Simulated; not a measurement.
System: GdCu$_{2}$Si$_{2}$, space group I4/mmm (No. 139), 5 atoms in the cell, ThCr2Si2 type.

```xyz
5
Lattice="-1.9496 1.9496 5.1056 1.9496 -1.9496 5.1056 1.9496 1.9496 -5.1056" Properties=species:S:1:pos:R:3 pbc="T T T"
Gd    0.0000    0.0000    0.0000
Cu    0.0000    1.9496    2.5528
Cu    1.9496    0.0000    2.5528
Si    0.0000    0.0000    3.8190
Si    0.0000    0.0000    6.3923
```

DFT PBE+U, scalar-relativistic, plane waves, PAW, Ueff = 6 eV on Gd f, spin-polarised, 8×8×8 k mesh, 420 eV cutoff.

How will the Gd f shell be filled?

Counting eigenvalues over 0.6 as filled, Gd has 7 filled f states (f⁷), 7 up and 0 down; the eigenvalues sum to 7.0.

The atoms aren't at rest in this cell (largest force 1.5 eV/Å), so the relaxed material can differ. The k mesh is coarse for this system. The cell is at 5 GPa in this functional. Spin-orbit coupling is left out, which matters for Gd. Open shells can settle in several states, and this one need not be the lowest.

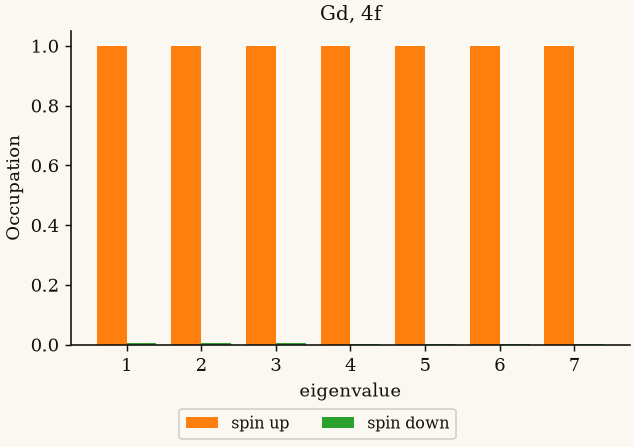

Eigenvalues of the local occupation matrix of the f shell (Löwdin-orthogonalised atomic projectors).

Timing: the PBE+U single point behind this (5 atoms in its input) took 7.4 s of wall time on 4 threads of Arm Neoverse V2, with a peak memory of 0.75 GiB. The command was `dft run input.yaml --threads 4 --pin off --max-ram 8192MiB --backend cpu --events-out ev --progress --plain --runs-dir out`. The host was shared, so the time is rough. The program was a development build.
